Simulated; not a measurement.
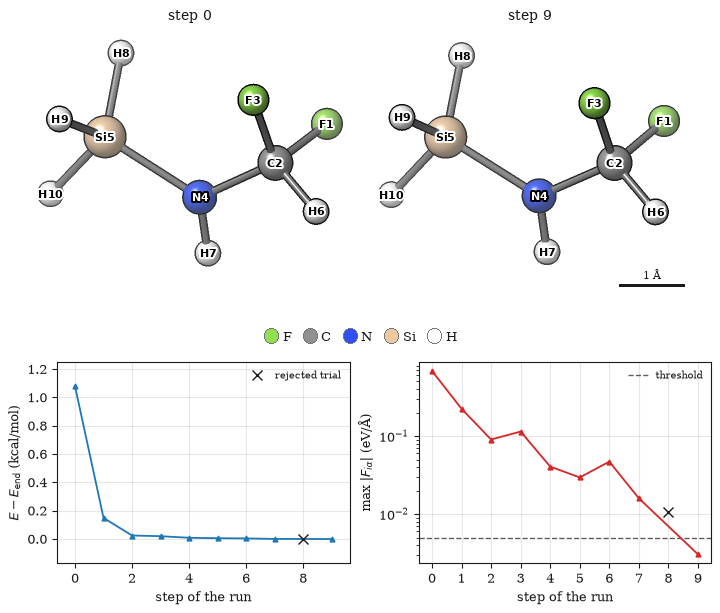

First and last geometry of a relaxation of CH$_{5}$F$_{2}$NSi, with the history of the run. A ball-and-stick model, seen at a tilt.

The start comes from PBE-D4/def2-SVP.

These are results of an electronic-structure code, RKS PBE0-D4/def2-TZVP, not measurements. (force threshold 0.005 eV/Å; at most 150 steps)

Q: What do the curves and the structures tell?

A: It converged. Over 8 accepted moves (9 points after the start) the energy falls by 1.08 kcal/mol. The largest force component goes from 0.68 to 0.0031 eV/Å. The line search rejected the trial step at point 8 of the run, counted from 0. The atom that moves furthest after the best rigid fit is F3 (0.071 Å). By element the largest moves are F 0.071 Å, H 0.058 Å, N 0.025 Å, Si 0.016 Å, C 0.014 Å. Near-neighbour distances that change, for instance: N4–Si5 1.771 → 1.742 Å, C2–H6 1.115 → 1.094 Å, Si5–H10 1.502 → 1.484 Å, N4–H7 1.022 → 1.006 Å. The run took 30 s on 4 threads of Arm Neoverse V1 (shared host).
